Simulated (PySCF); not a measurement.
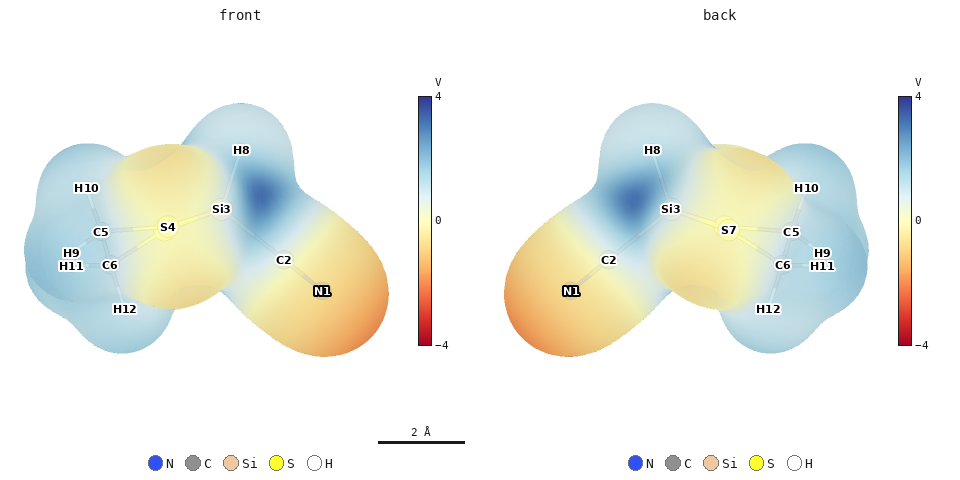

Figure. C3H5NS2Si (SMILES N#C[SiH]1SCCS1). The molecular electrostatic potential painted on the density surface at 0.004 e/bohr³, seen from the front and from behind; red is negative and blue positive.

Geometry: GFN2-xTB.

Method: CAM-B3LYP/def2-SVPD, SCF density, gas phase (PySCF).

```xyz
12

N     3.7520   -0.9555    0.0141
C     2.8205   -0.2962    0.1029
Si    1.2965    0.7722    0.2190
S    -0.0269   -0.1014    1.6626
C    -1.5018   -0.0546    0.5810
C    -1.1583   -0.4733   -0.8290
S     0.1024    0.6344   -1.5572
H     1.6470    2.1540    0.4839
H    -2.2215   -0.7428    1.0237
H    -1.9078    0.9571    0.6059
H    -2.0322   -0.4032   -1.4761
H    -0.7687   -1.4912   -0.8569
```

**Where is the surface potential most negative and most positive?**

The most negative region (about −1.9 V) lies over N1, the most positive (about +3.1 V) over Si3. N1 is a likely acceptor of a hydrogen bond.

Run time: the TDDFT CAM-B3LYP/def2-SVPD run behind this (12 atoms in its input) took 64 s (wall time) on one thread of Intel Xeon at 2.7 GHz, with a peak memory of 0.9 GiB. The host was shared with other jobs, which can slow a run.
